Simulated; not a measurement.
# Structure: Tetragonal CuI monolayer

Tetragonal CuI monolayer; a = 3.997 Å in the plane. This is the relaxed structure, by PBE with D3(BJ) dispersion.

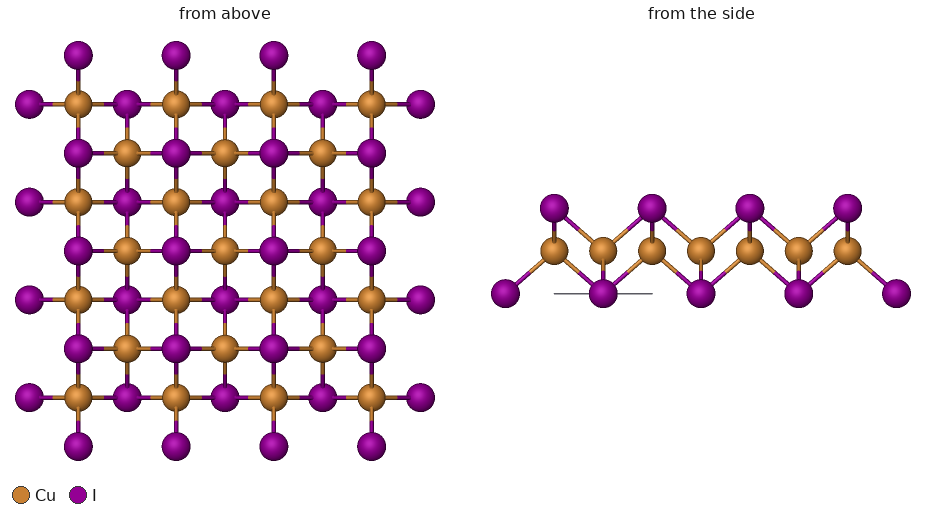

From bottom to top the planes hold I, Cu, I, and the layer measures 3.49 Å from the lowest to the highest nuclei. Each Cu has four I neighbours, 2.65 Å away, at the corners of a distorted tetrahedron.

Measured cost: 1.7 min on 2 threads of Arm Neoverse V1, shared host (cell relaxation, PBE-D3(BJ), CuI, 4 atoms, k-mesh 8×8×1, cutoff 420 eV).
